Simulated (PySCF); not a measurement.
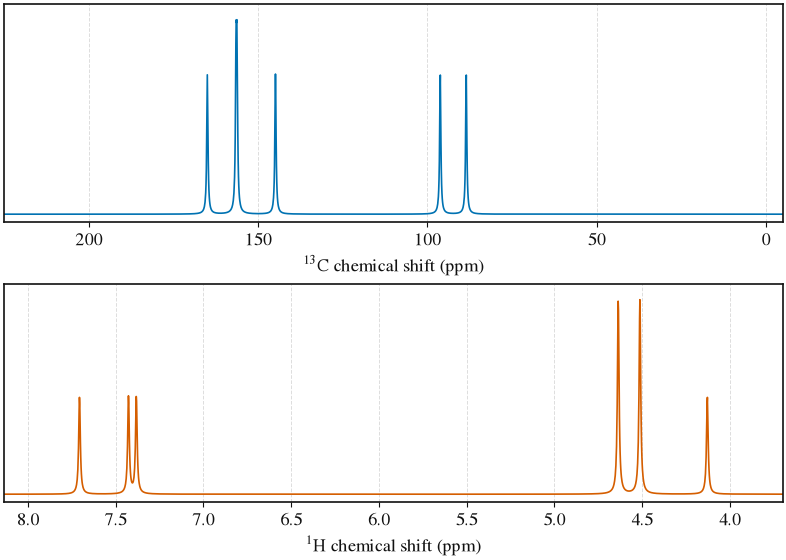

GIAO shifts, PBE0/pcSseg-1 (IEF-PCM methanol) with PySCF, at a PBE0-D3(BJ)/def2-SVP geometry (no frequency check), against TMS for ¹³C and TMS for ¹H computed at the same level. fully decoupled, line heights follow the number of nuclei, widths are arbitrary (no quadrupolar broadening); values of one conformer, averaged over methyl-type rotors and exact or near symmetry.

> Which molecule was computed?
A. C₂H₅N (N-methylmethanimine), SMILES C=NC
B. C₄H₅NS (5-methyl-isothiazole), SMILES Cc1ccns1
C. C₆H₈Si₂, SMILES C#CC1=C[SiH2]C=C[SiH2]1

C. Its ¹³C signals: 165.0 (1 C), 156.5 (1 C), 156.2 (1 C), 144.8 (1 C), 96.2 (1 C), 88.5 (1 C) ppm. Its ¹H signals: 7.71 (1 H), 7.43 (1 H), 7.38 (1 H), 4.64 (2 H), 4.51 (2 H), 4.13 (1 H) ppm.

Time and hardware: 3 timed runs behind this (PBE0/pcSseg-1 NMR shielding; inputs of 8 to 16 atoms) needed 1.4 to 27 s of wall time each, on one thread of AMD EPYC 9R45 or Intel Xeon Platinum 8488C. The hosts were shared with other jobs.
